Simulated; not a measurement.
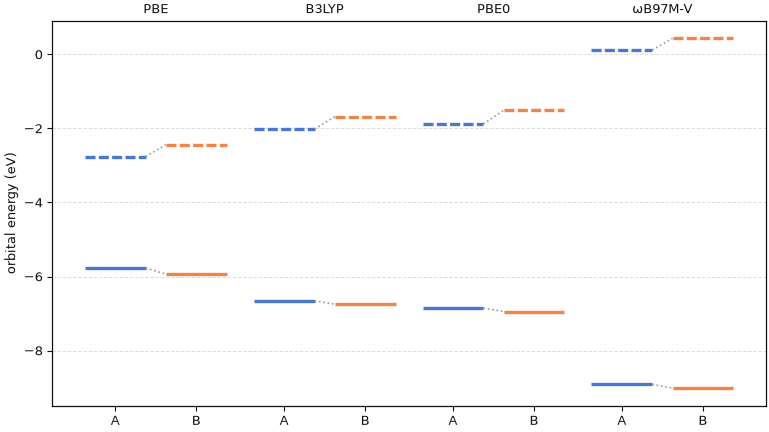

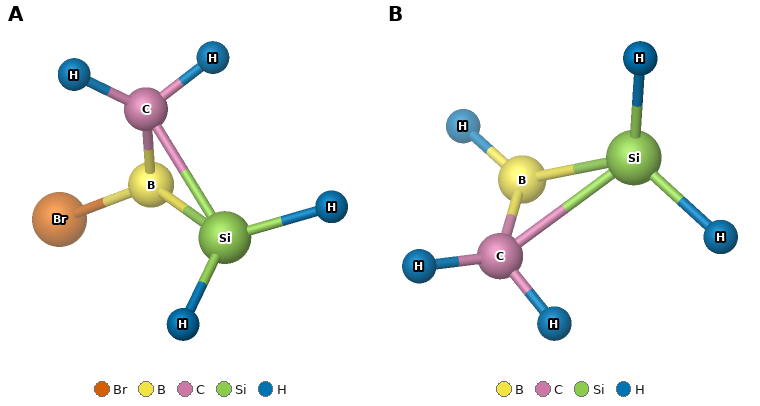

One change: A, CH₄BBrSi (SMILES BrB1C[SiH2]1), becomes B, CH₅BSi (SMILES B1C[SiH2]1). Br on B is replaced by H. HOMO (solid) and LUMO (dashed) computed in def2-TZVPP at PBE0-D4/def2-TZVP geometries, both minima by their frequencies, gas phase. Empty levels above zero depend strongly on the basis.

Q: What does the change do to HOMO and LUMO?

A: PBE: the HOMO falls by 0.17 eV, the LUMO rises by 0.32 eV, and the separation goes from 3.01 to 3.49 eV. B3LYP: the HOMO falls by 0.09 eV, the LUMO rises by 0.34 eV, and the separation goes from 4.64 to 5.06 eV. PBE0: the HOMO falls by 0.09 eV, the LUMO rises by 0.37 eV, and the separation goes from 4.97 to 5.43 eV. ωB97M-V: the HOMO falls by 0.11 eV, the LUMO rises by 0.32 eV, and the separation goes from 9.03 to 9.45 eV.

Q: Do the functionals agree on the effect?

A: They agree on the direction for both levels; the HOMO shift lies between −0.17 and −0.09 eV and the LUMO shift between 0.32 and 0.37 eV, while the separations themselves differ by up to 6.0 eV between functionals.
